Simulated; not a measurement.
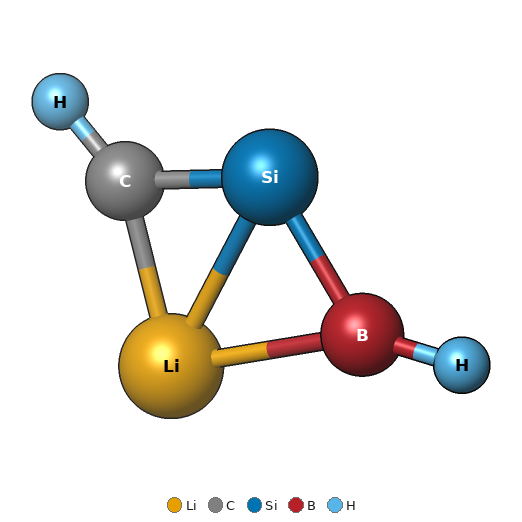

The computed structure is the end point of a PBE0-D4/def2-TZVP optimisation. No frequency run is at hand to confirm it as a minimum. Method: RKS PBE0-D4/def2-TZVPP.

Estimate the LUMO energy (Kohn–Sham orbital).

Answer. −2.66 eV.

Estimate the HOMO energy (Kohn–Sham orbital).

Answer. −5.58 eV.

The PBE0-D4/def2-TZVPP run behind this (6 atoms in its input) needed 1.9 s on 2 threads of Arm Neoverse V1. The host was shared, so the time is rough. The program was a development build.
